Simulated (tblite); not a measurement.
**Run report: BPH₅ (charge −1), geometry relaxation**

System: BPH₅, charge −1.
Method: GFN2-xTB geometry optimisation, gas phase (tblite 0.8.0).

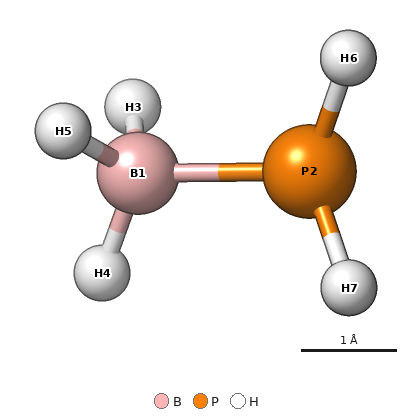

**Figure 1.** The input geometry (ball-and-stick view, seen at a tilt; atoms are numbered from 1 in the order of the input). Bond lengths as drawn: B–H 1.19 to 1.22 Å, B–P 1.89 Å and H–P 1.42 to 1.45 Å.

## The input
```
{"job": {"kind": "relax", "xc": "GFN2-xTB", "basis": "xTB"}, "charge": -1, "multiplicity": 1}
B     -0.790500    -0.122000    -0.008700
P      1.062200     0.151100    -0.296400
H     -1.361100     0.520800    -0.837100
H     -1.166800    -1.228900    -0.224100
H     -1.184200     0.254400     1.085500
H      1.559500     1.414200     0.136400
H      1.887500    -0.979900     0.090400
```

The first line tells a small driver script what to run in tblite; the rest is the geometry in Å.

Hardware: 1 CPU thread, shared host.

Launched with:
```bash
OMP_NUM_THREADS=1 python <driver script> task.json out
```

## Output
```
step      E/eV     max force
  0    -176.06338    2.337
  1    -176.23864    1.966
  2    -176.68454    1.648
  3    -176.76519    1.243
  4    -176.83010    0.662
  5    -176.86022    0.644
  6    -176.88579    0.635
  7    -176.90322    0.478
  8    -176.91393    0.331
  9    -176.92122    0.340
 10    -176.93313    0.434
 11    -176.94913    0.421
 12    -176.95963    0.264
 13    -176.96429    0.173
 14    -176.96677    0.111
 15    -176.96770    0.097
 16    -176.96885    0.118
 17    -176.96989    0.112
 18    -176.97083    0.091
 19    -176.97142    0.068
 20    -176.97179    0.053
 21    -176.97216    0.064
 22    -176.97274    0.086
 23    -176.97349    0.092
 24    -176.97425    0.076
 25    -176.97489    0.082
 26    -176.97565    0.104
 27    -176.97677    0.132
 28    -176.97832    0.157
 29    -176.98004    0.147
 30    -176.98144    0.102
 31    -176.98222    0.063
 32    -176.98264    0.062
 33    -176.98287    0.054
 34    -176.98305    0.042
 35    -176.98325    0.044
 36    -176.98346    0.041
 37    -176.98361    0.035
 38    -176.98370    0.036
 39    -176.98377    0.032
 40    -176.98388    0.046
 41    -176.98401    0.041
 42    -176.98410    0.026
 43    -176.98414    0.016
 44    -176.98416    0.013
 45    -176.98418    0.016
 46    -176.98420    0.011
 47    -176.98421    0.007
```

## Trajectory as extended XYZ (Å, eV, eV/Å), 15 of the 48 frames kept, from step=0 to step=47
```
7
Properties=species:S:1:pos:R:3:forces:R:3 step=0 energy=-176.06338
B    -0.7905   -0.1220   -0.0087   -1.3660   0.2860   0.8340
P     1.0622    0.1511   -0.2964    0.9680  -0.4350  -2.0820
H    -1.3611    0.5208   -0.8371    0.0160   0.6510  -0.3470
H    -1.1668   -1.2289   -0.2241    0.4910  -0.6570   0.1220
H    -1.1842    0.2544    1.0855    0.1220  -0.0980   0.0960
H     1.5595    1.4142    0.1364    0.0780  -1.1460   0.6950
H     1.8875   -0.9799    0.0904   -0.3090   1.3990   0.6820
7
Properties=species:S:1:pos:R:3:forces:R:3 step=3 energy=-176.76519
B    -0.8937   -0.1045    0.0252    0.7130  -0.2200  -0.9940
P     1.1202    0.1227   -0.5294   -0.3950   0.3860   0.1350
H    -1.3632    0.5869   -0.8619   -0.2460  -0.0410   0.2780
H    -1.1131   -1.2869   -0.2044    0.0210   0.2880   0.1600
H    -1.1726    0.2521    1.1213    0.1870   0.0680   0.2360
H     1.5679    1.2670    0.2139   -0.1650  -0.8530  -0.1220
H     1.8611   -0.8275    0.1811   -0.1150   0.3720   0.3070
7
Properties=species:S:1:pos:R:3:forces:R:3 step=7 energy=-176.90322
B    -0.8302   -0.1026   -0.0324   -0.1480   0.1010   0.2410
P     1.0915    0.1279   -0.5561   -0.0070  -0.1870  -0.1520
H    -1.4059    0.5964   -0.8410   -0.0770  -0.0490   0.0160
H    -1.0992   -1.2720   -0.1909    0.0630   0.0150  -0.1110
H    -1.1204    0.2474    1.1107    0.4020  -0.0350  -0.2560
H     1.5465    1.1583    0.2268   -0.0800   0.2850   0.1510
H     1.8244   -0.7455    0.2288   -0.1520  -0.1300   0.1110
7
Properties=species:S:1:pos:R:3:forces:R:3 step=10 energy=-176.93313
B    -0.8244   -0.0947   -0.0308   -0.0380  -0.1510  -0.3710
P     1.0850    0.1154   -0.5636    0.2170   0.2070   0.0580
H    -1.4283    0.5897   -0.8317   -0.0310   0.0290   0.0040
H    -1.0903   -1.2635   -0.2033    0.0170  -0.0500  -0.0470
H    -1.0534    0.2454    1.0842    0.1430   0.1310   0.3880
H     1.5247    1.1684    0.2386   -0.1670  -0.0350  -0.1300
H     1.7933   -0.7508    0.2524   -0.1420  -0.1310   0.0970
7
Properties=species:S:1:pos:R:3:forces:R:3 step=13 energy=-176.96429
B    -0.8197   -0.0962   -0.0629    0.1660   0.0200   0.0430
P     1.1035    0.1171   -0.5773    0.1290   0.0050   0.0280
H    -1.4668    0.5876   -0.8188    0.0130   0.1000  -0.0250
H    -1.0738   -1.2619   -0.2265   -0.0400  -0.1290   0.0110
H    -0.9347    0.2547    1.0852   -0.0750  -0.0360   0.0630
H     1.4725    1.1743    0.2444   -0.0520  -0.0020  -0.0830
H     1.7256   -0.7658    0.3017   -0.1420   0.0430  -0.0360
7
Properties=species:S:1:pos:R:3:forces:R:3 step=17 energy=-176.96989
B    -0.8040   -0.0972   -0.0619   -0.0570  -0.0320  -0.0490
P     1.1170    0.1172   -0.5844   -0.0660   0.0220  -0.0120
H    -1.4597    0.5987   -0.8152    0.0910  -0.0170   0.0630
H    -1.0743   -1.2715   -0.2262    0.0330   0.0800   0.0060
H    -0.9338    0.2474    1.0911    0.0050  -0.0460  -0.0130
H     1.4614    1.1807    0.2350    0.0010   0.0040  -0.0480
H     1.7000   -0.7655    0.3075   -0.0070  -0.0120   0.0540
7
Properties=species:S:1:pos:R:3:forces:R:3 step=20 energy=-176.97179
B    -0.7997   -0.0996   -0.0642   -0.0180   0.0090   0.0130
P     1.1159    0.1163   -0.5885   -0.0150  -0.0280   0.0430
H    -1.4478    0.6030   -0.8062   -0.0090   0.0340  -0.0240
H    -1.0707   -1.2677   -0.2271    0.0040  -0.0200  -0.0410
H    -0.9284    0.2369    1.0895    0.0160  -0.0190   0.0390
H     1.4545    1.1870    0.2249    0.0090  -0.0110  -0.0480
H     1.6828   -0.7661    0.3175    0.0130   0.0340   0.0170
7
Properties=species:S:1:pos:R:3:forces:R:3 step=24 energy=-176.97425
B    -0.8040   -0.1003   -0.0612    0.0510   0.0060   0.0290
P     1.1062    0.1037   -0.5849    0.0310  -0.0370  -0.0540
H    -1.4334    0.6214   -0.8018   -0.0570  -0.0030   0.0290
H    -1.0652   -1.2682   -0.2439   -0.0630   0.0010  -0.0420
H    -0.9213    0.2148    1.1021   -0.0240  -0.0090  -0.0200
H     1.4529    1.1912    0.1948    0.0170   0.0540   0.0020
H     1.6714   -0.7528    0.3407    0.0450  -0.0120   0.0550
7
Properties=species:S:1:pos:R:3:forces:R:3 step=27 energy=-176.97677
B    -0.8003   -0.1009   -0.0550   -0.0590  -0.0440  -0.1090
P     1.1045    0.0866   -0.5830    0.0910   0.0520   0.0360
H    -1.4296    0.6371   -0.7916    0.0110  -0.0530   0.1070
H    -1.0731   -1.2673   -0.2684   -0.0470   0.0830   0.0100
H    -0.9209    0.1926    1.1120   -0.0160  -0.0050  -0.0170
H     1.4550    1.2062    0.1623   -0.0080  -0.0620  -0.0510
H     1.6711   -0.7444    0.3695    0.0290   0.0300   0.0240
7
Properties=species:S:1:pos:R:3:forces:R:3 step=30 energy=-176.98144
B    -0.7984   -0.1063   -0.0569   -0.0670  -0.0180   0.0050
P     1.1136    0.0607   -0.5790    0.0600  -0.0040   0.0820
H    -1.4276    0.6562   -0.7585    0.0320   0.0300   0.0050
H    -1.0976   -1.2541   -0.3082   -0.0230  -0.0140   0.0270
H    -0.9257    0.1536    1.1207    0.0380  -0.0230  -0.0490
H     1.4611    1.2184    0.1049   -0.0170  -0.0420  -0.0170
H     1.6812   -0.7186    0.4229   -0.0220   0.0710  -0.0520
7
Properties=species:S:1:pos:R:3:forces:R:3 step=34 energy=-176.98305
B    -0.8012   -0.1115   -0.0578    0.0110  -0.0130  -0.0230
P     1.1185    0.0419   -0.5748   -0.0240   0.0080  -0.0210
H    -1.4171    0.6786   -0.7389    0.0210   0.0080  -0.0090
H    -1.1107   -1.2511   -0.3301   -0.0390  -0.0100   0.0120
H    -0.9154    0.1220    1.1231    0.0140   0.0000   0.0070
H     1.4583    1.2215    0.0662   -0.0110   0.0180   0.0160
H     1.6743   -0.6916    0.4582    0.0290  -0.0110   0.0170
7
Properties=species:S:1:pos:R:3:forces:R:3 step=37 energy=-176.98361
B    -0.8016   -0.1150   -0.0606    0.0040  -0.0030  -0.0150
P     1.1195    0.0424   -0.5748   -0.0060   0.0090   0.0010
H    -1.4133    0.6814   -0.7401    0.0220  -0.0170  -0.0030
H    -1.1228   -1.2544   -0.3264   -0.0020   0.0280  -0.0050
H    -0.9101    0.1212    1.1195   -0.0010   0.0040   0.0270
H     1.4548    1.2240    0.0701   -0.0300  -0.0170  -0.0060
H     1.6803   -0.6899    0.4581    0.0150  -0.0040   0.0020
7
Properties=species:S:1:pos:R:3:forces:R:3 step=40 energy=-176.98388
B    -0.8014   -0.1164   -0.0609    0.0060   0.0140   0.0430
P     1.1180    0.0417   -0.5737    0.0190  -0.0310  -0.0010
H    -1.4068    0.6821   -0.7412   -0.0010   0.0040  -0.0070
H    -1.1286   -1.2523   -0.3270    0.0020   0.0000  -0.0120
H    -0.9109    0.1193    1.1219    0.0000   0.0020  -0.0150
H     1.4503    1.2243    0.0682   -0.0250  -0.0010   0.0060
H     1.6862   -0.6887    0.4585    0.0000   0.0110  -0.0150
7
Properties=species:S:1:pos:R:3:forces:R:3 step=44 energy=-176.98416
B    -0.7997   -0.1175   -0.0587   -0.0010  -0.0040  -0.0120
P     1.1200    0.0351   -0.5739   -0.0060   0.0000  -0.0020
H    -1.3990    0.6859   -0.7398    0.0000   0.0100   0.0090
H    -1.1365   -1.2491   -0.3320    0.0090  -0.0050   0.0020
H    -0.9073    0.1144    1.1237   -0.0040   0.0070  -0.0010
H     1.4384    1.2240    0.0628   -0.0070  -0.0010  -0.0020
H     1.6908   -0.6831    0.4637    0.0090  -0.0080   0.0050
7
Properties=species:S:1:pos:R:3:forces:R:3 step=47 energy=-176.98421
B    -0.7997   -0.1176   -0.0592   -0.0010   0.0000  -0.0040
P     1.1199    0.0345   -0.5739   -0.0010   0.0060   0.0030
H    -1.3988    0.6871   -0.7392    0.0020  -0.0010   0.0010
H    -1.1353   -1.2500   -0.3312    0.0010   0.0020   0.0010
H    -0.9081    0.1167    1.1227    0.0000   0.0000   0.0020
H     1.4357    1.2236    0.0641   -0.0020  -0.0040  -0.0040
H     1.6929   -0.6845    0.4626    0.0010  -0.0010   0.0010
```

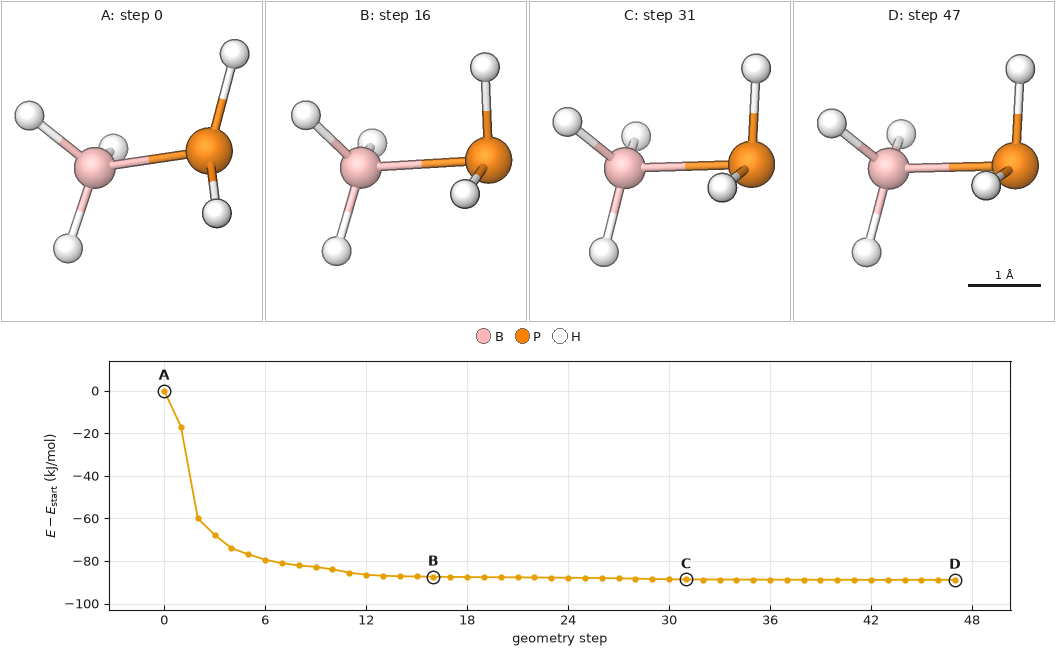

**Figure 2.** Frames of the relaxation (ball-and-stick view, seen at a tilt) above the curves, on which the letters mark them (steps are counted from 0).

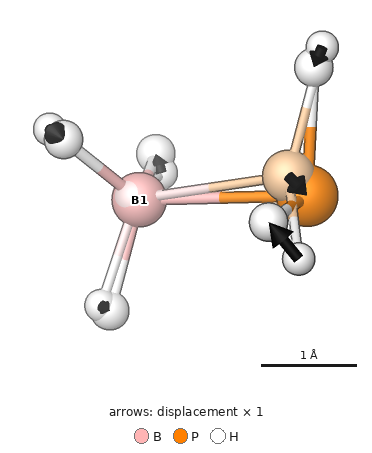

**Figure 3.** Start (faint) and end (solid) with the displacements as black arrows, at true length (ball-and-stick view, seen at a tilt). The two geometries are laid on each other by the best rigid fit. H7 moves most after the best rigid fit: 0.50 Å. By element the largest moves are H 0.50 Å, P 0.31 Å, B 0.05 Å. Distances before and after: B1–P2 1.895 → 1.993 Å, P2–H7 1.453 → 1.386 Å, P2–H6 1.425 → 1.386 Å, B1–H3 1.194 → 1.212 Å. Among the angles that change: H6–P2–H7 114.3° → 90.4°, B1–P2–H6 115.0° → 99.6°, B1–P2–H7 113.8° → 99.5°. After 47 geometry steps the energy has fallen by 88.8 kJ/mol. The largest force component goes from 2.1 to 0.006 eV/Å. (Atoms are counted from 1 in the order of the input.)

## Results in brief

- outcome: converged
- total energy: −176.9842 eV
- peak memory: 0.19 GiB

The GFN2-xTB geometry optimisation behind this (7 atoms in its input) took 0.09 s of wall time on one thread of Arm Neoverse V2. The machine was shared with other jobs.
